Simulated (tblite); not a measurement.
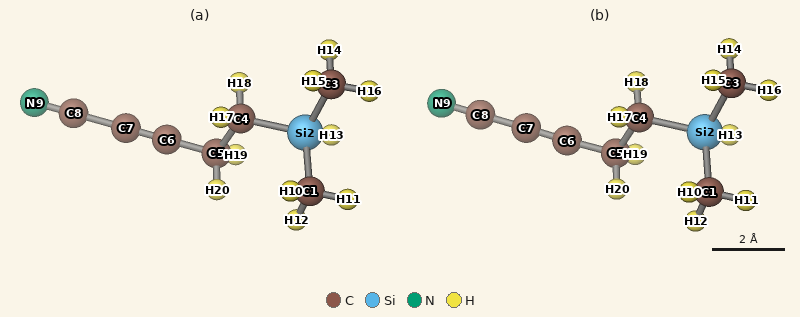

The structure of C₇H₁₁NSi before (left) and after (right) a relaxation, at one scale.

Style: ball-and-stick. Shown at a tilt.

These are results of GFN2-xTB geometry optimisation, gas phase in tblite 0.8.0, not measurements. 

Q: Summarise the run.

A: The largest move after the best rigid fit is that of N9, 0.21 Å. By element the largest moves are N 0.21 Å, C 0.20 Å, H 0.09 Å, Si 0.06 Å. Near-neighbour distances that change, for instance: C7–C8 1.552 → 1.360 Å, Si2–C3 1.845 → 1.899 Å, C1–Si2 1.857 → 1.903 Å, C5–C6 1.464 → 1.439 Å. Among the angles between lasting bonds that change: C5–C6–C7 179.8° → 177.1°, Si2–C4–C5 114.7° → 112.4°, Si2–C4–H18 107.9° → 110.0°. After 47 geometry steps the energy has fallen by 67.9 kJ/mol.

The GFN2-xTB geometry optimisation behind this (20 atoms in its input) needed 0.68 s of wall time on one thread of Arm Neoverse N1, with a peak memory of 0.18 GiB. The host was shared with other jobs, which can slow a run.
